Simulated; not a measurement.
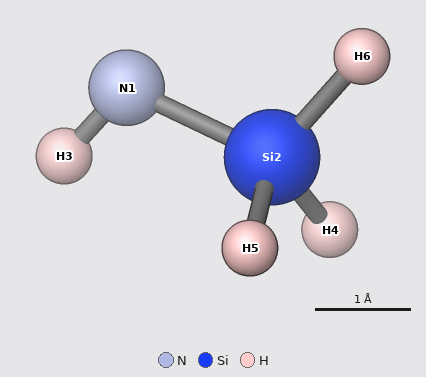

The input geometry (ball-and-stick view, seen at a tilt; atoms are numbered from 1 in the order of the input).

**Single-point calculation, with input and output: SiNH4**

- system: SiNH4, multiplicity 2, SMILES [NH][SiH3]
- method: RPA (PBE)/def2-TZVPP, UKS

The geometry was optimised with PBE0/def2-SVP.

## The input
```yaml
crystal:
  periodic: [false, false, false]
  atoms:
    - symbol: "N"
      position_ang: [0.579722, -0.854563, 0.925737]
    - symbol: Si
      position_ang: [-0.203419, 0.347319, -0.104844]
    - symbol: H
      position_ang: [0.943107, -1.636488, 0.363211]
    - symbol: H
      position_ang: [-1.318489, -0.279896, -0.887443]
    - symbol: H
      position_ang: [0.791416, 0.910746, -1.075641]
    - symbol: H
      position_ang: [-0.750338, 1.448882, 0.732980]
basis:
  gaussian:
    orbitals: def2-TZVPP
magnetization:
  spin_polarized: true
  initial_magnetization: 1
hamiltonian:
  xc: pbe
correlation:
  method: rpa
  frozen_orbitals: {H: 0, "N": 1, Si: 5}
```

Run on 1 thread of Arm Neoverse V2, 112 GiB of memory available, shared host.

Launched with:
```bash
dft run input.yaml --threads 1 --pin off --max-ram 3480MiB --events-out events.jsonl --progress --plain --runs-dir runs
```

## The program's output
```
Functional definition: PBE
  name "PBE"
  parameter kappa = 0.804
  parameter beta = 0.06672455060314922
  exchange = pbe_x(kappa = kappa, mu = beta*pi^2/3)
  correlation = pbe_c(beta = beta)
738 factors; integrals over basis functions are off by at most 7.1e-4 eV
mean field evaluation 1: about -9418.8365 eV, gradient 4.0e1 eV
mean field evaluation 2: about -9418.8299 eV, gradient 4.0e1 eV
mean field evaluation 4: about -9424.7815 eV, gradient 1.1e1 eV
mean field evaluation 8: about -9425.7836 eV, gradient 5.6e-1 eV
mean field evaluation 16: about -9425.7847 eV, gradient 1.9e-4 eV
mean field evaluation 32: about -9425.7829 eV, gradient 2.2e-1 eV
mean field -9425.78467935 eV, -346.3911979399 hartree, gradient 9.4e-6 eV, S^2 0.753144; 3 other end points of the search recorded, 0 dependent functions left out
6 core orbitals not correlated: weight in the atoms' cores, before any rotation towards them, 1.000 or more for the frozen orbitals, at most 0.000 for the correlated occupied ones
reference -9406.32061856 eV, -345.6759068990 hartree; 7, 6 occupied and 116, 117 virtual orbitals, 738 factors
Total energy: -9422.00123688 eV, -346.2521589935 hartree
```

## Summary

- outcome: converged
- total energy: −346.252159 hartree
- SCF energy: −346.391199 hartree
- correlation energy: −0.576252 hartree
- basis functions: 129
- ⟨S²⟩: 0.753
- SCF solution under orbital rotations: stable
- wall time: 6 s
- peak memory: 0.18 GiB
